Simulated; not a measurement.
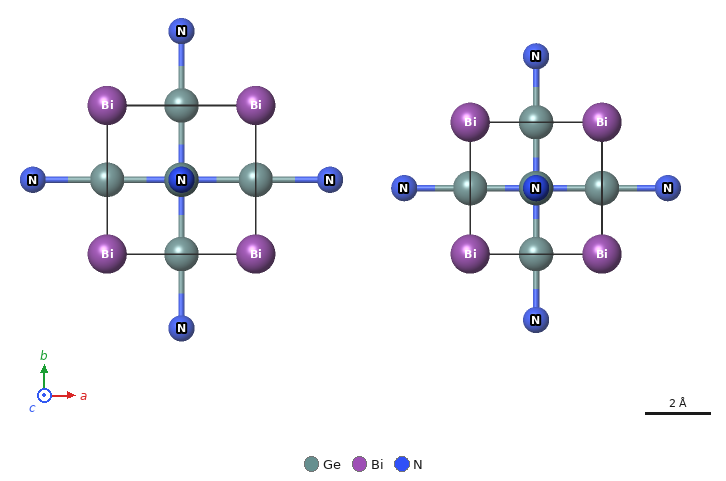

Two geometries of crystalline Ge₃BiN (a generated structure, set up in Pm-3m) (coarse preliminary run), drawn at one scale. One is the start of a relaxation, the other its converged end. Style: ball-and-stick. Shown: the cell of the calculation, along the c axis.

Level of theory: DFT PBE, scalar-relativistic, plane waves, PAW. Set-up: plane-wave cutoff 420 eV; k-point mesh 6 × 6 × 6; occupations gaussian; smearing width 0.1 eV; no spin polarisation; cell and atoms relaxed; force threshold 0.05 eV/Å; at most 80 steps.

Question: Which one is relaxed?

Answer: The left one is the relaxed one. After 6 accepted moves (8 points after the start) the energy has fallen by 755 meV per atom. All forces vanish by symmetry, so only the cell relaxes. The pressure goes from 58.24 to 0.02 GPa. The SCF was repeated twice at an unchanged geometry on a basis and grid sized afresh for the cell, which shifted the energy by 29.6 meV per atom at most. No atom moves by more than 0.005 Å relative to the cell. The volume changes by +43.3 %, with a = b = c 4.063 → 4.581 Å (+12.7 %). Among the contacts that change: Ge–N 2.031 → 2.290 Å. The space group stays Pm-3m (No. 221). The run took roughly 80 core-seconds on a shared host.
